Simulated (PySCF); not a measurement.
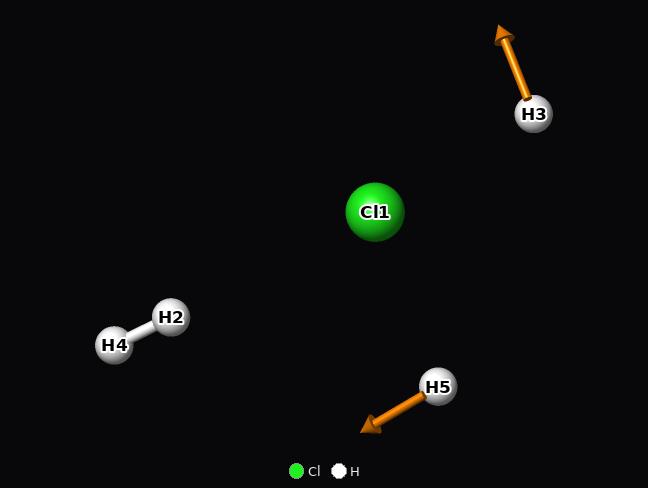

The arrows show one normal mode. Charge −1, triplet. Harmonic vibrations computed with UKS-based PBE0, Cl def2-TZVPD, H def2-TZVPD; non-relativistic; density fitting (PySCF 2.14.0) at a stationary point of the same level.

At what wavenumber does it lie?

151 cm⁻¹, infrared intensity 22 km/mol; it is mode 3 of 9 counted from the lowest.

Its softest mode lies under 30 cm⁻¹, so another, bent or twisted shape can't be ruled out. The spin state was imposed, and no run here compares it with a lower spin, which may lie lower.

Timing: the PySCF run behind this (5 atoms in its input) took 2 min of wall time on 2 threads of Arm Neoverse N1. The host was shared, so the time is rough.
